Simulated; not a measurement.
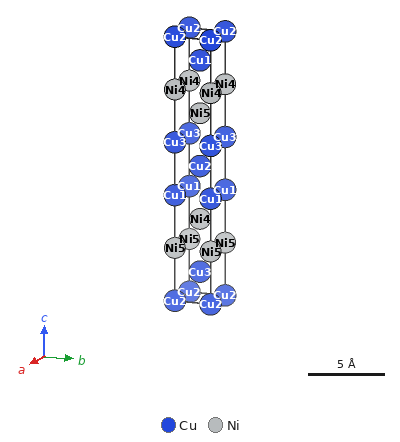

**Figure 1.** The structure as given in the input (spheres-only view of the cell 2 times as large as that of the calculation, set on its symmetry axes, seen slightly off an axis; atoms are numbered from 1 in the order of the input).

**Run report: Cu3Ni2, geometry relaxation (part 1 of 3)**

- system: Cu3Ni2 (5 atoms in the cell)
- method: DFT PBE, scalar-relativistic, plane waves, PAW, spin-polarised

The structure was made by a generator, so it may or may not be a known phase. Figures and captions count atoms from 1; the log counts them from 0 in places.

### The input
```yaml
crystal:
  lattice:
    - [-1.27354353, 1.27354353, 9.00531266]
    - [1.27354353, -1.27354353, 9.00531266]
    - [1.27354353, 1.27354353, -9.00531266]
  atoms:
    - { symbol: Cu, position: [0.4, 0.4, 0.0] }
    - { symbol: Cu, position: [0.0, 0.0, 0.0] }
    - { symbol: Cu, position: [0.6, 0.6, 0.0] }
    - { symbol: Ni, position: [0.8, 0.8, 0.0], spin: 2.0 }
    - { symbol: Ni, position: [0.2, 0.2, 0.0], spin: -2.0 }
basis:
  ecutwfc: 420
kpoints:
  mp_grid: { grid: [10, 10, 10] }
hamiltonian:
  xc: pbe
scf:
  occupations: { method: gaussian, width: 0.1 }
  lower_state_search: "off"
output:
  forces: true
  stress: true
  eigenvalues: true
  populations: true
magnetization:
  spin_polarized: true
relax:
  adjacent_minimum: "off"
  f_tol: 0.04
  max_steps: 70
  cell: { stress_tol: 0.4 }
```

Hardware: 4 threads of Intel Xeon @ 2.70GHz, 189 GiB of memory available, shared host.

Run as:
```bash
dft run input.yaml --threads 4 --pin off --max-ram 8192MiB --backend cpu --events-out ev --progress --plain --runs-dir out
```

### The program's output
```
basis.fft_grid_basis auto: the FFT boxes are laid along the combinations [[1, 0, 1], [0, 1, 1], [0, 0, 1]] of the cell's own vectors, 2.547, 2.547 and 9.184 Å long. The dense box has 18×18×64 points. Along the cell's own vectors, as sized, it would have 64×64×64, 12.64 times as many. Of the 8 symmetry operations that the crystal satisfies within crystal.symmetry.tolerance (time reversal apart; of a slab, those that keep its plane) the dense box along the cell's own vectors carries 8, and the one as laid loses 6 of those. basis.fft_grid_basis: typed keeps the cell's own vectors: state it where this run's energies or levels are differenced outside the engine with another run's, or held beside a run that keeps those vectors.
Engine: dft, x86_64-unknown-linux-gnu
Pseudopotentials: kind: paw
Pseudopotential: Cu, paw, valence charge 19, recommended cutoff 420 eV (normal), Cu.paw
Pseudopotential: Ni, paw, valence charge 18, recommended cutoff 420 eV (normal), Ni.paw
Functional definition: PBE
  parameter kappa = 0.804
  parameter beta = 0.06672455060314922
  exchange = pbe_x(kappa = kappa, mu = beta*pi^2/3)
  correlation = pbe_c(beta = beta)
Crystal: 5 atoms, lattice volume = 58.423 Å³
Basis set: ecut = 420 eV, 1179 PW (Γ), FFT grids on a1+a3, a2+a3, a3, exchange–correlation on 36×36×128 points (8 copies of the dense FFT grid, shifted against one another)
Bands: 59, of which v1, the nominal top of the filled ones, is band 47 counted from 1 (46 counted from 0)
Symmetry: 8 space group operations
Space group: I4mm (ITA 107), of the structure as read, at distance tolerance 3.9e-5 Å
Magnetic group: BNS 139.533 (UNI 1193), of the structure as read, at distance tolerance 3.9e-5 Å
k-points: 102 of 1000 (time reversal used)
Non-local potential: Cu, projectors of the file, l = 0: 3, l = 1: 2, l = 2: 3, l = 3: 1
Non-local potential: Ni, projectors of the file, l = 0: 3, l = 1: 2, l = 2: 3, l = 3: 1
PAW form: soft (Blöchl's): semilocal exchange-correlation on the pseudo side does not see the compensation charge
PAW one-centre angular grid: Cu, 590 points (default); XC on 64 Gauss nodes
PAW one-centre angular grid: Ni, 590 points (default); XC on 64 Gauss nodes
Initial density: superposition of atomic densities (chi_scale 0.1, normalization cell)
Starting moments: Σ|m| = 4 μB on 2 of 5 sites
Starting magnetic order: antiferromagnet; an inversion exchanges its spin sublattices: spin-degenerate at every k-point
Initial wavefunctions: pseudopotential atomic-orbital guess
Functional: x = pbe(κ = 0.804, μ = 0.2195149727645171), c = pbe(β = 0.06672455060314922)
SCF iter   1: F=—  HF=-31565.996278 eV  |F-HF|=—  |Δ(HF+E_count)|=         —  Δρ=3.03e-1 (↑3.03e-1 ↓3.03e-1)  dr2=2.30e2  dr2_m=1.30e1  M=0.000 μB ∫|m|=0.431 μB  β_m=0.30  ethr=3.10e-3  ⟨swp⟩=5.0  Hψ=37229  notcnv=0  defer=324
preconditioner: auto → Kerker (q_TF=auto, 2.948 Å⁻¹)  [metal: Δε(μ)=0.004 eV  Ē_g=10.716 eV  σ=0.100 eV  W_gap=0.02  n_scr=24 (ndim 8)  ℏωp=35.4 eV  f_vac=0.000  D(μ)=11.89/eV (n_scr^D=248)]
spin=Collinear: Kerker preconditioning applied to the charge; magnetization (m = ρ↑ − ρ↓) channel mixes plain (no charge-response kernel on spin).
SCF iter   2: F=—  HF=-31560.245941 eV  |F-HF|=—  |Δ(HF+E_count)|=    5.75e0  Δρ=1.57e-1 (↑1.57e-1 ↓1.57e-1)  dr2=3.41e1  dr2_m=1.31e0  M=-0.000 μB ∫|m|=2.766 μB  β_m=0.30  ethr=3.10e-3  ⟨swp⟩=4.0  Hψ=32309  notcnv=0  defer=987
SCF iter   3: F=—  HF=-31555.189130 eV  |F-HF|=—  |Δ(HF+E_count)|=    5.06e0  Δρ=1.33e-1 (↑1.33e-1 ↓1.33e-1)  dr2=2.14e1  dr2_m=7.71e0  M=0.000 μB ∫|m|=1.235 μB  β_m=0.30  ethr=3.10e-3  ⟨swp⟩=3.1  Hψ=26384  notcnv=0  defer=988
SCF iter   4: F=—  HF=-31554.459333 eV  |F-HF|=—  |Δ(HF+E_count)|=   7.30e-1  Δρ=1.10e-1 (↑1.10e-1 ↓1.10e-1)  dr2=8.73e0  dr2_m=5.99e0  M=-0.000 μB ∫|m|=1.552 μB  β_m=0.30  ethr=3.10e-3  ⟨swp⟩=2.1  Hψ=15228  notcnv=0  defer=1100
SCF iter   5: F=—  HF=-31553.997217 eV  |F-HF|=—  |Δ(HF+E_count)|=   4.62e-1  Δρ=9.30e-2 (↑9.30e-2 ↓9.29e-2)  dr2=1.19e0  dr2_m=4.56e0  M=0.001 μB ∫|m|=1.873 μB  β_m=0.30  ethr=3.10e-3  ⟨swp⟩=2.1  Hψ=13226  notcnv=0  defer=1096
SCF iter   6: F=—  HF=-31554.370663 eV  |F-HF|=—  |Δ(HF+E_count)|=   3.73e-1  Δρ=6.56e-2 (↑6.49e-2 ↓6.56e-2)  dr2=1.37e0  dr2_m=1.97e0  M=-0.009 μB ∫|m|=1.944 μB  β_m=0.30  ethr=1.28e-3  ⟨swp⟩=2.5  Hψ=18941  notcnv=0  defer=1042
SCF iter   7: F=—  HF=-31554.497017 eV  |F-HF|=—  |Δ(HF+E_count)|=   1.26e-1  Δρ=6.03e-2 (↑6.03e-2 ↓5.55e-2)  dr2=5.57e-1  dr2_m=1.64e0  M=0.052 μB ∫|m|=1.683 μB  β_m=0.30  ethr=1.28e-3  ⟨swp⟩=2.0  Hψ=13304  notcnv=0  defer=1032
Mixer restart at iter 7: flushing history
spin-set hold released at iteration 7 (the charge has settled, or the pull on large starting moments outlasts its swing): the magnetisation degrees of freedom join the quasi-Newton model from the next iteration; the mixer history was flushed
SCF iter   8: F=—  HF=-31554.590402 eV  |F-HF|=—  |Δ(HF+E_count)|=   9.34e-2  Δρ=6.32e-2 (↑4.16e-2 ↓6.32e-2)  dr2=4.39e-1  dr2_m=1.45e0  M=-0.174 μB ∫|m|=1.423 μB  β_m=0.65  ethr=5.99e-4  ⟨swp⟩=2.0  Hψ=13026  notcnv=0  defer=1033
SCF iter   9: F=—  HF=-31555.035106 eV  |F-HF|=—  |Δ(HF+E_count)|=   4.45e-1  Δρ=8.84e-2 (↑8.84e-2 ↓7.84e-2)  dr2=1.16e1  dr2_m=1.28e0  M=0.904 μB ∫|m|=1.430 μB  β_m=0.41  ethr=4.72e-4  ⟨swp⟩=2.6  Hψ=22569  notcnv=0  defer=1047  recentre
SCF iter  10: F=—  HF=-31555.105819 eV  |F-HF|=—  |Δ(HF+E_count)|=   7.07e-2  Δρ=8.03e-2 (↑8.03e-2 ↓7.90e-2)  dr2=1.14e1  dr2_m=9.60e-1  M=-0.849 μB ∫|m|=1.329 μB  β_m=0.40  ethr=4.72e-4  ⟨swp⟩=2.9  Hψ=21928  notcnv=0  defer=1046
SCF iter  11: F=—  HF=-31554.832247 eV  |F-HF|=—  |Δ(HF+E_count)|=   2.74e-1  Δρ=2.58e-2 (↑2.58e-2 ↓1.85e-2)  dr2=1.04e0  dr2_m=1.19e-1  M=0.008 μB ∫|m|=0.587 μB  β_m=0.38  ethr=4.72e-4  ⟨swp⟩=2.3  Hψ=21478  notcnv=0  defer=1039
SCF iter  12: F=—  HF=-31554.834182 eV  |F-HF|=—  |Δ(HF+E_count)|=   1.94e-3  Δρ=1.71e-2 (↑1.71e-2 ↓1.34e-2)  dr2=5.42e-1  dr2_m=4.86e-2  M=-0.015 μB ∫|m|=0.474 μB  β_m=0.42  ethr=4.72e-4  ⟨swp⟩=1.9  Hψ=13182  notcnv=0  defer=1037
SCF iter  13: F=—  HF=-31554.826598 eV  |F-HF|=—  |Δ(HF+E_count)|=   7.58e-3  Δρ=3.54e-3 (↑3.54e-3 ↓3.13e-3)  dr2=1.44e-2  dr2_m=6.21e-4  M=-0.044 μB ∫|m|=0.222 μB  β_m=0.43  ethr=4.72e-4  ⟨swp⟩=2.0  Hψ=12478  notcnv=0  defer=1037
SCF iter  14: F=—  HF=-31554.825761 eV  |F-HF|=—  |Δ(HF+E_count)|=   8.37e-4  Δρ=3.00e-3 (↑3.00e-3 ↓2.30e-3)  dr2=1.46e-2  dr2_m=3.13e-4  M=-0.052 μB ∫|m|=0.185 μB  β_m=0.46  ethr=1.55e-5  ⟨swp⟩=2.0  Hψ=17866  notcnv=0  defer=1034
SCF iter  15: F=—  HF=-31554.826608 eV  |F-HF|=—  |Δ(HF+E_count)|=   8.46e-4  Δρ=2.35e-3 (↑2.35e-3 ↓1.31e-3)  dr2=6.66e-3  dr2_m=3.86e-4  M=-0.060 μB ∫|m|=0.181 μB  β_m=0.63  ethr=1.55e-5  ⟨swp⟩=2.0  Hψ=14696  notcnv=0  defer=1034
SCF iter  16: F=—  HF=-31554.827057 eV  |F-HF|=—  |Δ(HF+E_count)|=   4.49e-4  Δρ=1.23e-3 (↑8.69e-4 ↓1.23e-3)  dr2=1.64e-4  dr2_m=5.49e-4  M=-0.074 μB ∫|m|=0.156 μB  β_m=0.82  ethr=7.16e-6  ⟨swp⟩=1.9  Hψ=15105  notcnv=0  defer=1034
SCF iter  17: F=—  HF=-31554.827377 eV  |F-HF|=—  |Δ(HF+E_count)|=   3.20e-4  Δρ=2.10e-3 (↑2.10e-3 ↓1.11e-3)  dr2=2.74e-3  dr2_m=1.02e-3  M=-0.096 μB ∫|m|=0.150 μB  β_m=0.82  ethr=1.77e-7  ⟨swp⟩=2.0  Hψ=17731  notcnv=0  defer=1034
SCF iter  18: F=—  HF=-31554.828710 eV  |F-HF|=—  |Δ(HF+E_count)|=   1.33e-3  Δρ=4.83e-3 (↑3.12e-3 ↓4.83e-3)  dr2=2.91e-2  dr2_m=2.45e-3  M=-0.138 μB ∫|m|=0.160 μB  β_m=0.91  ethr=1.77e-7  ⟨swp⟩=2.2  Hψ=20512  notcnv=0  defer=1034  recentre
SCF iter  19: F=—  HF=-31554.828727 eV  |F-HF|=—  |Δ(HF+E_count)|=   1.71e-5  Δρ=3.77e-3 (↑3.19e-3 ↓3.77e-3)  dr2=2.24e-2  dr2_m=2.02e-3  M=-0.139 μB ∫|m|=0.162 μB  β_m=0.75  ethr=1.77e-7  ⟨swp⟩=2.5  Hψ=21227  notcnv=0  defer=1034
SCF iter  20: F=—  HF=-31554.828769 eV  |F-HF|=—  |Δ(HF+E_count)|=   4.16e-5  Δρ=3.72e-3 (↑3.72e-3 ↓2.86e-3)  dr2=2.97e-3  dr2_m=5.29e-3  M=-0.205 μB ∫|m|=0.230 μB  β_m=0.62  ethr=1.77e-7  ⟨swp⟩=2.3  Hψ=21232  notcnv=0  defer=1034
SCF iter  21: F=—  HF=-31554.827716 eV  |F-HF|=—  |Δ(HF+E_count)|=   1.05e-3  Δρ=2.12e-3 (↑2.07e-3 ↓2.12e-3)  dr2=3.66e-4  dr2_m=2.24e-3  M=-0.137 μB ∫|m|=0.160 μB  β_m=0.99  ethr=1.77e-7  ⟨swp⟩=2.0  Hψ=20533  notcnv=0  defer=1034
SCF iter  22: F=—  HF=-31554.827187 eV  |F-HF|=—  |Δ(HF+E_count)|=   5.29e-4  Δρ=1.37e-3 (↑9.27e-4 ↓1.37e-3)  dr2=1.47e-4  dr2_m=6.85e-4  M=-0.079 μB ∫|m|=0.154 μB  β_m=0.99  ethr=1.77e-7  ⟨swp⟩=2.0  Hψ=20329  notcnv=0  defer=1034
SCF iter  23: F=—  HF=-31554.827015 eV  |F-HF|=—  |Δ(HF+E_count)|=   1.73e-4  Δρ=9.71e-4 (↑9.71e-4 ↓5.94e-4)  dr2=3.83e-4  dr2_m=2.53e-4  M=-0.046 μB ∫|m|=0.164 μB  β_m=1.00  ethr=1.58e-7  ⟨swp⟩=2.0  Hψ=16366  notcnv=0  defer=1034
SCF iter  24: F=—  HF=-31554.826947 eV  |F-HF|=—  |Δ(HF+E_count)|=   6.77e-5  Δρ=5.66e-4 (↑4.65e-4 ↓5.66e-4)  dr2=6.07e-5  dr2_m=1.30e-4  M=-0.030 μB ∫|m|=0.164 μB  β_m=1.00  ethr=1.58e-7  ⟨swp⟩=2.0  Hψ=15415  notcnv=0  defer=1034
SCF iter  25: F=—  HF=-31554.826931 eV  |F-HF|=—  |Δ(HF+E_count)|=   1.62e-5  Δρ=5.34e-4 (↑4.74e-4 ↓5.34e-4)  dr2=1.05e-4  dr2_m=1.13e-4  M=-0.026 μB ∫|m|=0.162 μB  β_m=0.95  ethr=6.53e-8  ⟨swp⟩=2.0  Hψ=14233  notcnv=0  defer=1034
SCF iter  26: F=—  HF=-31554.827004 eV  |F-HF|=—  |Δ(HF+E_count)|=   7.36e-5  Δρ=1.05e-3 (↑5.94e-4 ↓1.05e-3)  dr2=1.45e-3  dr2_m=4.67e-5  M=-0.012 μB ∫|m|=0.152 μB  β_m=0.76  ethr=6.53e-8  ⟨swp⟩=2.0  Hψ=20218  notcnv=0  defer=1034  recentre
SCF iter  27: F=—  HF=-31554.826918 eV  |F-HF|=—  |Δ(HF+E_count)|=   8.58e-5  Δρ=6.38e-4 (↑6.38e-4 ↓2.17e-4)  dr2=1.87e-4  dr2_m=8.42e-5  M=-0.019 μB ∫|m|=0.163 μB  β_m=0.18  ethr=6.53e-8  ⟨swp⟩=2.0  Hψ=20311  notcnv=0  defer=1034
SCF iter  28: F=—  HF=-31554.826938 eV  |F-HF|=—  |Δ(HF+E_count)|=   1.95e-5  Δρ=4.32e-4 (↑3.95e-4 ↓4.32e-4)  dr2=3.88e-6  dr2_m=9.03e-5  M=-0.023 μB ∫|m|=0.156 μB  β_m=0.24  ethr=6.53e-8  ⟨swp⟩=1.5  Hψ=12588  notcnv=0  defer=1034
SCF iter  29: F=—  HF=-31554.826941 eV  |F-HF|=—  |Δ(HF+E_count)|=   3.63e-6  Δρ=3.51e-4 (↑2.49e-4 ↓3.51e-4)  dr2=1.94e-5  dr2_m=4.45e-5  M=-0.011 μB ∫|m|=0.150 μB  β_m=0.63  ethr=4.17e-9  ⟨swp⟩=2.0  Hψ=19718  notcnv=0  defer=1034
SCF iter  30: F=—  HF=-31554.826982 eV  |F-HF|=—  |Δ(HF+E_count)|=   4.06e-5  Δρ=2.99e-4 (↑1.69e-4 ↓2.99e-4)  dr2=3.27e-5  dr2_m=2.52e-5  M=0.011 μB ∫|m|=0.129 μB  β_m=0.98  ethr=4.17e-9  ⟨swp⟩=2.6  Hψ=21232  notcnv=0  defer=1034
SCF iter  31: F=—  HF=-31554.826995 eV  |F-HF|=—  |Δ(HF+E_count)|=   1.27e-5  Δρ=4.30e-4 (↑4.30e-4 ↓2.53e-4)  dr2=1.19e-4  dr2_m=3.82e-5  M=0.015 μB ∫|m|=0.129 μB  β_m=0.60  ethr=4.17e-9  ⟨swp⟩=2.3  Hψ=20794  notcnv=0  defer=1034  recentre
SCF iter  32: F=—  HF=-31554.826997 eV  |F-HF|=—  |Δ(HF+E_count)|=   2.14e-6  Δρ=2.44e-4 (↑8.23e-5 ↓2.44e-4)  dr2=6.29e-5  dr2_m=6.56e-6  M=0.004 μB ∫|m|=0.111 μB  β_m=0.80  ethr=4.17e-9  ⟨swp⟩=2.4  Hψ=20987  notcnv=0  defer=1034
SCF iter  33: F=—  HF=-31554.827017 eV  |F-HF|=—  |Δ(HF+E_count)|=   2.05e-5  Δρ=3.76e-4 (↑3.76e-4 ↓1.54e-4)  dr2=1.48e-4  dr2_m=1.16e-5  M=0.010 μB ∫|m|=0.088 μB  β_m=0.84  ethr=4.17e-9  ⟨swp⟩=2.6  Hψ=21200  notcnv=0  defer=1034  recentre
SCF iter  34: F=—  HF=-31554.827005 eV  |F-HF|=—  |Δ(HF+E_count)|=   1.20e-5  Δρ=1.00e-4 (↑6.04e-5 ↓1.00e-4)  dr2=6.39e-6  dr2_m=1.94e-6  M=0.002 μB ∫|m|=0.094 μB  β_m=0.76  ethr=4.17e-9  ⟨swp⟩=2.1  Hψ=20846  notcnv=0  defer=1034
SCF iter  35: F=—  HF=-31554.827008 eV  |F-HF|=—  |Δ(HF+E_count)|=   3.12e-6  Δρ=6.39e-5 (↑5.25e-5 ↓6.39e-5)  dr2=1.93e-6  dr2_m=1.18e-6  M=0.003 μB ∫|m|=0.085 μB  β_m=0.87  ethr=4.17e-9  ⟨swp⟩=2.0  Hψ=19762  notcnv=0  defer=1034
SCF iter  36: F=—  HF=-31554.827010 eV  |F-HF|=—  |Δ(HF+E_count)|=   1.18e-6  Δρ=7.95e-5 (↑7.95e-5 ↓5.46e-5)  dr2=7.55e-6  dr2_m=7.66e-7  M=0.002 μB ∫|m|=0.079 μB  β_m=0.88  ethr=2.08e-9  ⟨swp⟩=2.0  Hψ=17348  notcnv=0  defer=1034
SCF iter  37: F=—  HF=-31554.827010 eV  |F-HF|=—  |Δ(HF+E_count)|=   2.29e-7  Δρ=2.44e-5 (↑1.70e-5 ↓2.44e-5)  dr2=1.93e-7  dr2_m=1.83e-7  M=-0.000 μB ∫|m|=0.076 μB  β_m=0.92  ethr=2.08e-9  ⟨swp⟩=2.1  Hψ=15964  notcnv=0  defer=1034
SCF iter  38: F=—  HF=-31554.827011 eV  |F-HF|=—  |Δ(HF+E_count)|=   7.32e-7  Δρ=3.30e-5 (↑3.30e-5 ↓2.90e-5)  dr2=7.83e-7  dr2_m=3.72e-7  M=-0.001 μB ∫|m|=0.072 μB  β_m=0.92  ethr=2.08e-10  ⟨swp⟩=2.3  Hψ=20269  notcnv=0  defer=1034
SCF iter  39: F=—  HF=-31554.827011 eV  |F-HF|=—  |Δ(HF+E_count)|=   8.47e-7  Δρ=5.57e-5 (↑5.57e-5 ↓4.59e-5)  dr2=2.82e-7  dr2_m=1.33e-6  M=-0.003 μB ∫|m|=0.067 μB  β_m=0.96  ethr=2.08e-10  ⟨swp⟩=2.5  Hψ=20461  notcnv=0  defer=1034
SCF iter  40: F=—  HF=-31554.827011 eV  |F-HF|=—  |Δ(HF+E_count)|=   3.14e-7  Δρ=3.09e-5 (↑3.09e-5 ↓2.21e-5)  dr2=4.37e-7  dr2_m=2.75e-7  M=-0.001 μB ∫|m|=0.067 μB  β_m=0.98  ethr=2.08e-10  ⟨swp⟩=2.0  Hψ=16003  notcnv=0  defer=1034
SCF iter  41: F=—  HF=-31554.827011 eV  |F-HF|=—  |Δ(HF+E_count)|=   1.60e-9  Δρ=1.73e-5 (↑1.73e-5 ↓1.38e-5)  dr2=3.31e-7  dr2_m=6.43e-8  M=-0.000 μB ∫|m|=0.066 μB  β_m=0.19  ethr=2.08e-10  ⟨swp⟩=2.1  Hψ=18039  notcnv=0  defer=1034
iter 42 did not close the SCF: its close was put off for a magnetic moment that had not settled (scf_convergence_deferred on its scf_iter line)
SCF iter  42: F=-31554.827011 eV  HF=-31554.827011 eV  |F-HF|=2.01e-8  |Δ(HF+E_count)|=   4.10e-8  Δρ=9.09e-6 (↑9.09e-6 ↓5.33e-6)  dr2=2.68e-8  dr2_m=2.46e-8  M=0.000 μB ∫|m|=0.065 μB  β_m=0.19  ethr=1.08e-10  ⟨swp⟩=9.8  Hψ=58561  notcnv=0
iter 43 did not close the SCF: its close was put off for a magnetic moment that had not settled (scf_convergence_deferred on its scf_iter line)
SCF iter  43: F=-31554.827011 eV  HF=-31554.827011 eV  |F-HF|=2.55e-9  |Δ(HF+E_count)|=   1.24e-7  Δρ=6.83e-6 (↑6.83e-6 ↓4.34e-6)  dr2=7.76e-9  dr2_m=1.60e-8  M=-0.000 μB ∫|m|=0.064 μB  β_m=0.45  ethr=2.89e-11  ⟨swp⟩=2.7  Hψ=43835  notcnv=0
iter 44 did not close the SCF: its close was put off for a magnetic moment that had not settled (scf_convergence_deferred on its scf_iter line)
SCF iter  44: F=-31554.827012 eV  HF=-31554.827012 eV  |F-HF|=3.27e-8  |Δ(HF+E_count)|=   2.04e-7  Δρ=5.98e-6 (↑5.98e-6 ↓2.77e-6)  dr2=3.77e-8  dr2_m=4.35e-9  M=-0.000 μB ∫|m|=0.058 μB  β_m=0.62  ethr=8.35e-12  ⟨swp⟩=3.1  Hψ=50451  notcnv=0
iter 45 did not close the SCF: its close was put off for a magnetic moment that had not settled (scf_convergence_deferred on its scf_iter line)
SCF iter  45: F=-31554.827012 eV  HF=-31554.827012 eV  |F-HF|=5.75e-8  |Δ(HF+E_count)|=   4.81e-8  Δρ=6.56e-6 (↑4.15e-6 ↓6.56e-6)  dr2=5.94e-8  dr2_m=3.67e-9  M=-0.000 μB ∫|m|=0.056 μB  β_m=0.61  ethr=8.35e-12  ⟨swp⟩=2.4  Hψ=46126  notcnv=0
iter 46 did not close the SCF: its close was put off for a magnetic moment that had not settled (scf_convergence_deferred on its scf_iter line)
SCF iter  46: F=-31554.827012 eV  HF=-31554.827012 eV  |F-HF|=3.23e-8  |Δ(HF+E_count)|=   8.68e-9  Δρ=4.51e-6 (↑4.51e-6 ↓4.43e-6)  dr2=3.59e-8  dr2_m=3.36e-9  M=-0.000 μB ∫|m|=0.054 μB  β_m=0.77  ethr=8.35e-12  ⟨swp⟩=2.7  Hψ=43915  notcnv=0
iter 47 did not close the SCF: its close was put off for a magnetic moment that had not settled (scf_convergence_deferred on its scf_iter line)
SCF iter  47: F=-31554.827012 eV  HF=-31554.827012 eV  |F-HF|=4.85e-8  |Δ(HF+E_count)|=   2.16e-9  Δρ=4.49e-6 (↑4.32e-6 ↓4.49e-6)  dr2=4.91e-8  dr2_m=1.04e-9  M=-0.000 μB ∫|m|=0.053 μB  β_m=0.72  ethr=8.35e-12  ⟨swp⟩=2.7  Hψ=44085  notcnv=0
iter 48 did not close the SCF: its close was put off for a magnetic moment that had not settled (scf_convergence_deferred on its scf_iter line)
```

The PBE cell relaxation behind this (5 atoms in its input) needed 6.6 min of wall time on 4 threads of Intel Xeon at 2.7 GHz. The machine was shared, and the program was a development build.
